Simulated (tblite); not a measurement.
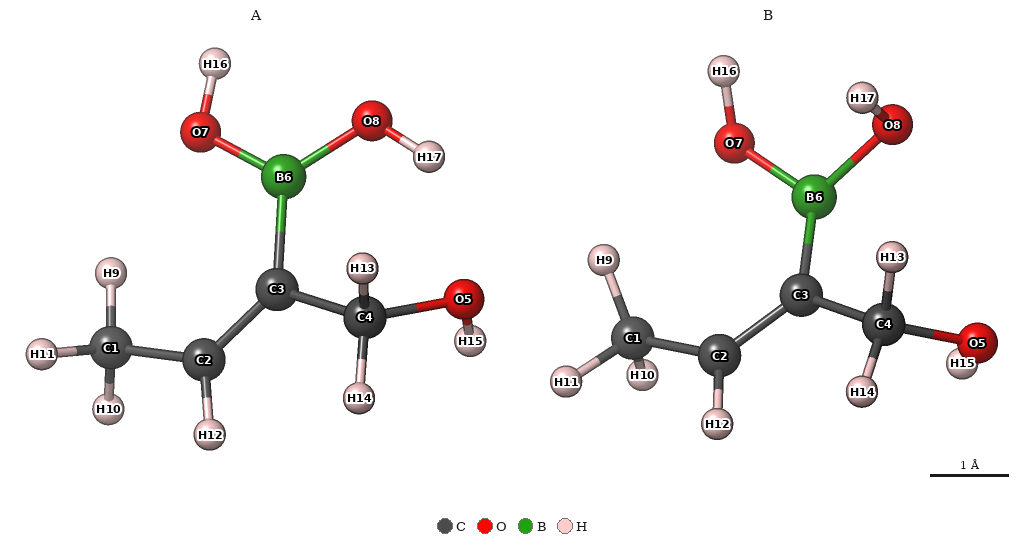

Two geometries of C4H9BO3, drawn at one scale. One is the start of a relaxation, the other its converged end. Style: ball-and-stick. Shown at a tilt.

Level of theory: tblite 0.8.0, GFN2-xTB geometry optimisation, gas phase. 

### Which geometry has the lower energy?

Structure A is the relaxed one. The atom that moves furthest after the best rigid fit is H17 (1.39 Å). By element the largest moves are H 1.39 Å, O 0.59 Å, B 0.49 Å, C 0.19 Å. Some distances before and after: B6–O8 1.473 → 1.357 Å, B6–O7 1.444 → 1.356 Å, O8–H17 1.007 → 0.963 Å, C1–H10 1.127 → 1.090 Å. Among the angles between lasting bonds that change: B6–O8–H17 104.3° → 114.0°, C3–B6–O8 113.5° → 121.2°, C2–C1–H9 118.2° → 111.0°. Among other motions, groups turn about B6–O8 by about 85°, C1–C2 by about 40°, C4–O5 by about 35°. The energy falls by 42.4 kcal/mol in 106 geometry steps.

Time and hardware: the GFN2-xTB geometry optimisation behind this (17 atoms in its input) took 1.1 s on one thread of Arm Neoverse N1, with a peak memory of 0.18 GiB. The host was shared with other jobs.
